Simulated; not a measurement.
# fcc Cu(111) / fcc Rh(111): interface resistance against the common lattice

Both metals share one in-plane spacing. 2AR is known at 8 spacings; what is it at 2.639 Å?

**Method.** Plane waves with PAW datasets at their recommended cutoffs (420 eV for most), Fermi-Dirac smearing; ballistic transmission by layer matching. Each metal keeps its atomic volume and ideal sites. RA per spin is A (h/e²)(1/T − ½[1/N₁ + 1/N₂]), and 2AR is the mean of the two spins' values; PBE.

Results; the value marked ? is to be predicted:

| spacing (Å) | T / mean channels of the leads (%) | 2AR (fΩ m²) |
| --- | --- | --- |
| 2.556 | 53.8 | 0.846 |
| 2.573 | 54.2 | 0.811 |
| 2.589 | 55.6 | 0.766 |
| 2.606 | 56.1 | 0.759 |
| 2.623 | 56.7 | 0.747 |
| 2.639 | - | ? |
| 2.656 | 57.6 | 0.724 |
| 2.673 | 58.0 | 0.718 |
| 2.689 | 57.9 | 0.725 |

Worked fit:

A parabola in u = spacing − 2.623 Å through the four nearest rows has the coefficients 0.746, −0.733 and 3.15 (constant, linear, square) and misses them by up to 0.16 %. At u = 0.0166 Å: 0.746 + (−0.733)(0.0166) + (3.15)(0.0166)². Predicted: 0.735 fΩ m².

What the run gave:

0.733 fΩ m², so the prediction is 0.26 % too high. Over the series 2AR spans 0.718 to 0.846 fΩ m².

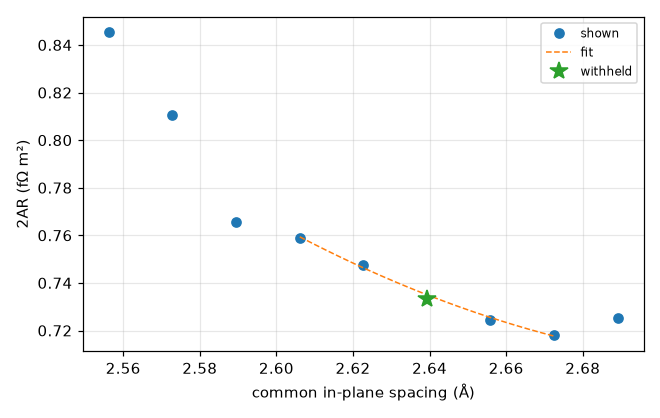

Interface resistance against the spacing.

Caveats: Sharp, coherent interfaces; real films intermix and relax a misfit by dislocations once they are thick enough.

Wall times in the study that this comes from, which may hold more runs than are used here (SCF and transmission, PBE, CuRh, 18 atoms, cutoff 420 eV), all on 4 threads of Arm Neoverse V1, shared host:

| k-mesh | runs | wall time |
| --- | --- | --- |
| 17×17×1 | 3 | 64 to 65 s each |
| 16×16×1 | 6 | 61 to 65 s each |
